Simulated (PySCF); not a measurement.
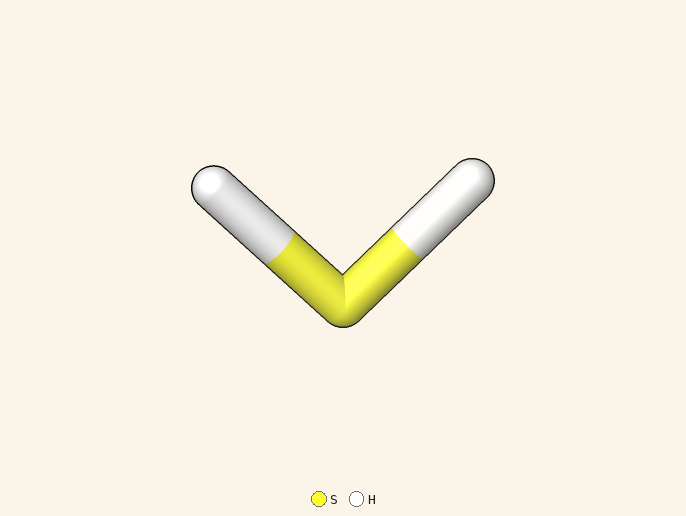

Stick drawing of a structure.

Computed geometry: PBE0-D4/def2-TZVP optimisation. No frequency run is at hand to confirm it as a minimum.

Description:

It has 3 atoms: 2 hydrogen and 1 sulfur (H2S). The point group is C2v. Coordination: 1 S bent.

Run time: the PBE0-D4/def2-TZVP relaxation behind this (3 atoms in its input) took 2 s (wall time) on 4 threads of Arm Neoverse V1. The host was shared, so the time is rough.
